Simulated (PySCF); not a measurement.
**One shape, several levels: doublet AlHSClF−**

Wanted: a comparison of 6 runs (UB2PLYP/6-311+G**, UM06-2X/6-311+G**, UPBE/6-311+G**, UPBE0/6-311+G**, UTPSS/6-311+G**, USCS-MP2/6-311+G**) of doublet AlHSClF−. 

The calculation is run with PySCF 2.14.0.

5 further runs of the same task are left out: 5 set aside as unsound or not needed.

### Step 1. Starting point

The species is AlHSClF− (5 atoms), meant as a doublet with charge -1. As SMILES of the parent species, `[F][Al]([SH])[Cl]`. The coordinates come from a PBE0-D4/def2-TZVP relaxation. This is one conformer, not always the lowest. That shape belongs to the parent species and isn't relaxed for this state.

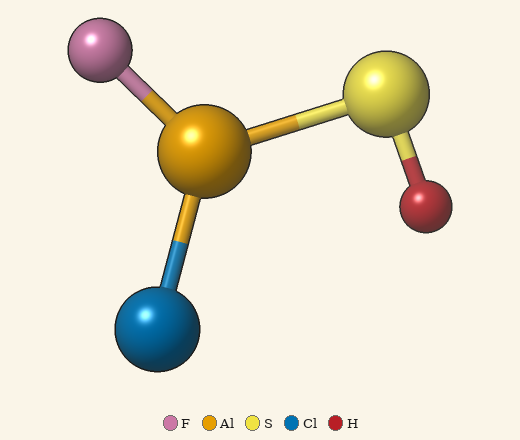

The structure, seen from a chosen angle (fluorine pink, aluminium amber, sulfur yellow, chlorine blue, hydrogen red).

### Step 2. The energy at UB2PLYP/6-311+G(d,p) (run 1)

Contents of start.xyz:

```xyz
5
AlClFHS
F     -1.074800    -1.532300     1.120000
Al    -0.434500    -0.368700     0.162600
S      1.608200     0.228100     0.503500
Cl    -1.607500     0.476200    -1.328000
H      1.558300     1.123100    -0.499600
```

Contents of calc.py:

```python
from pyscf import gto, dft, mp

molecule = gto.M(
    atom='start.xyz',
    max_memory=1860,
    verbose=3,
    basis='6-311+g**',
    spin=1,
    charge=-1,
)

ks = dft.UKS(molecule)
ks.xc = '0.53*HF + 0.47*B88, 0.73*LYP'
ks.grids.level = 5
ks.conv_tol = 1e-10
ks.kernel()
if not ks.converged:
    ks = ks.newton().run(ks.mo_coeff, ks.mo_occ)

pt = mp.MP2(ks, frozen=16).run()
energy = ks.e_tot + 0.27 * pt.e_corr
print('PT2 part  %.8f' % (0.27 * pt.e_corr))
print('E(%s) = %.9f' % ('B2PLYP', energy))
```

Command:

```sh
$ OMP_NUM_THREADS=1 python calc.py
```

The program printed:

```text
WARN: HOMO -0.0626616806578437 >= LUMO -0.0626616806578463

converged SCF energy = -1200.86053090698  <S^2> = 0.75225105  2S+1 = 2.0022498
E(UMP2) = -1201.53323255777  E_corr = -0.672701650787523
E(SCS-UMP2) = -1201.50888655332  E_corr = -0.648355646339805
PT2 part  -0.18162945
E(B2PLYP) = -1201.042160353
```

It took 26 s on 1 thread of Intel Xeon 6975P-C (Granite Rapids), shared host; peak memory 0.68 GiB.

### Step 3. A single-point energy at UM06-2X/6-311+G(d,p) (run 2)

Contents of job.py:

```python
from pyscf import gto, dft

molecule = gto.M(
    atom='''
F       -1.074800      -1.532300       1.120000
Al      -0.434500      -0.368700       0.162600
S        1.608200       0.228100       0.503500
Cl      -1.607500       0.476200      -1.328000
H        1.558300       1.123100      -0.499600
''',
    verbose=3,
    spin=1,
    basis='6-311+g**',
    max_memory=1860,
    charge=-1,
)

mf = dft.UKS(molecule, xc='m06-2x')
mf.conv_tol = 1e-10
mf.grids.level = 5
mf.kernel()
if not mf.converged:
    mf = mf.newton().run(mf.mo_coeff, mf.mo_occ)

e_tot = mf.e_tot
print(f'total energy: {e_tot:.8f} hartree')
```

Command:

```sh
$ OMP_NUM_THREADS=1 python job.py
```

The program printed:

```text
WARN: HOMO -0.0764255243994325 >= LUMO -0.0764255243994358

converged SCF energy = -1201.43302085616  <S^2> = 0.75420001  2S+1 = 2.0041956
total energy: -1201.43302086 hartree
```

Run time: 60 s. Hardware: 1 thread of Intel Xeon 6975P-C (Granite Rapids), shared host; peak memory 0.71 GiB.

### Step 4. The energy at UPBE/6-311+G(d,p) (run 3)

Contents of job.py:

```python
from pyscf import gto, dft

mol = gto.M(
    atom='''
F     -2.031078    -2.895627     2.116493
Al    -0.821086    -0.696742     0.307269
S      3.039058     0.431047     0.951477
Cl    -3.037735     0.899888    -2.509556
H      2.944760     2.122351    -0.944107
''',
    verbose=4,
    max_memory=1860,
    spin=1,
    charge=-1,
    basis='6-311+g**',
    unit='bohr',
)

myscf = dft.UKS(mol)
myscf.xc = 'pbe'
myscf.grids.level = 5
myscf.conv_tol = 1e-10
myscf.kernel()
if not myscf.converged:
    myscf = myscf.newton().run(myscf.mo_coeff, myscf.mo_occ)

e_final = myscf.e_tot
print('Final energy', e_final)
```

Command:

```sh
$ OMP_NUM_THREADS=1 python job.py
```

The program printed:

```text
PySCF version 2.14.0

[INPUT] num. atoms = 5
[INPUT] num. electrons = 57
[INPUT] charge = -1
[INPUT] spin (= nelec alpha-beta = 2S) = 1
[INPUT] symmetry False subgroup None
[INPUT] Mole.unit = bohr
[INPUT] Symbol           X                Y                Z      unit          X                Y                Z       unit  Magmom
[INPUT]  1 F     -1.074800191201  -1.532299819725   1.119999862672 AA   -2.031078000000  -2.895627000000   2.116493000000 Bohr   0.0
[INPUT]  2 Al    -0.434499999405  -0.368699988291   0.162599752422 AA   -0.821086000000  -0.696742000000   0.307269000000 Bohr   0.0
[INPUT]  3 S      1.608200236264   0.228100249235   0.503499945115 AA    3.039058000000   0.431047000000   0.951477000000 Bohr   0.0
[INPUT]  4 Cl    -1.607500134814   0.476200221980  -1.327999844728 AA   -3.037735000000   0.899888000000  -2.509556000000 Bohr   0.0
[INPUT]  5 H      1.558299883629   1.123099782773  -0.499599909070 AA    2.944760000000   2.122351000000  -0.944107000000 Bohr   0.0

[... 97 lines left out ...]
converged SCF energy = -1200.92933771471  <S^2> = 0.75220272  2S+1 = 2.0022015
Final energy -1200.9293377147083
```

It took 21 s on 1 thread of Intel Xeon 6975P-C (Granite Rapids), shared host; peak memory 0.68 GiB.

Runs 4 to 5 aren't shown in full; the table further down has their settings and results.

### Step 5. The energy at USCS-MP2/6-311+G(d,p) (run 6)

Contents of mol.xyz:

```xyz
5

F     -1.074800    -1.532300     1.120000
Al    -0.434500    -0.368700     0.162600
S      1.608200     0.228100     0.503500
Cl    -1.607500     0.476200    -1.328000
H      1.558300     1.123100    -0.499600
```

Contents of run.py:

```python
from pyscf import gto, scf, mp

mol = gto.Mole()
mol.atom = 'mol.xyz'
mol.basis = '6-311+g**'
mol.max_memory = 1860
mol.charge = -1
mol.spin = 1
mol.verbose = 3
mol.build()

myscf = scf.UHF(mol)
myscf.conv_tol = 1e-10
myscf.kernel()
if not myscf.converged:
    myscf = myscf.newton().run(myscf.mo_coeff, myscf.mo_occ)

pt = mp.MP2(myscf, frozen=16).run()
energy = myscf.e_tot + 1.2 * pt.e_corr_os + pt.e_corr_ss / 3
print('E = %.10f Eh' % energy)
```

Command:

```sh
$ OMP_NUM_THREADS=1 python run.py
```

The program printed:

```text
converged SCF energy = -1199.19576121681  <S^2> = 0.75444037  2S+1 = 2.0044355
E(UMP2) = -1199.74460342799  E_corr = -0.54884221117708
E(SCS-UMP2) = -1199.72608220114  E_corr = -0.530320984324023
E = -1199.7260822011 Eh
```

Wall time 6 s (1 thread of Intel Xeon 6975P-C (Granite Rapids), shared host); peak memory 0.38 GiB.

### Step 6. The series

```
run               level  frozen core orbitals  integration grid   energy (Eh)  HOMO energy (eV)  LUMO energy (eV)   ⟨S²⟩  wall time
  1   UB2PLYP/6-311+G**                    16                 5  -1201.042160              0.99              3.31  0.752       26 s
  2   UM06-2X/6-311+G**                     –                 5  -1201.433021              0.73              2.42  0.754       60 s
  3      UPBE/6-311+G**                     –                 5  -1200.929338              1.64              2.18  0.752       21 s
  4     UPBE0/6-311+G**                     –                 5  -1201.015538              1.23              2.79  0.753       24 s
  5     UTPSS/6-311+G**                     –                 5  -1201.581262              1.76              2.27  0.753       44 s
  6  USCS-MP2/6-311+G**                    16                 –  -1199.726082              0.54              4.05  0.754        6 s
```

### Step 7. Summary of results

| quantity | value |
| --- | --- |
| run 6: total energy | -1199.72608 Eh |
| run 6: HOMO energy (Hartree–Fock orbitals) (highest over α and β) | 0.54 eV |
| run 6: LUMO energy (Hartree–Fock orbitals) (lowest over α and β) | 4.05 eV |
| run 6: correlation energy (16 core orbitals frozen) | -530.3 mEh |
| run 6: ⟨S²⟩ of the reference determinant | 0.754 |

Totals of different functionals can't be ranked against each other. In runs 1, 2, 3, 4, 5, 6 the HOMO lies above zero, so the outermost electron may be held by the basis alone. All runs together took 3 min, the longest 60 s.
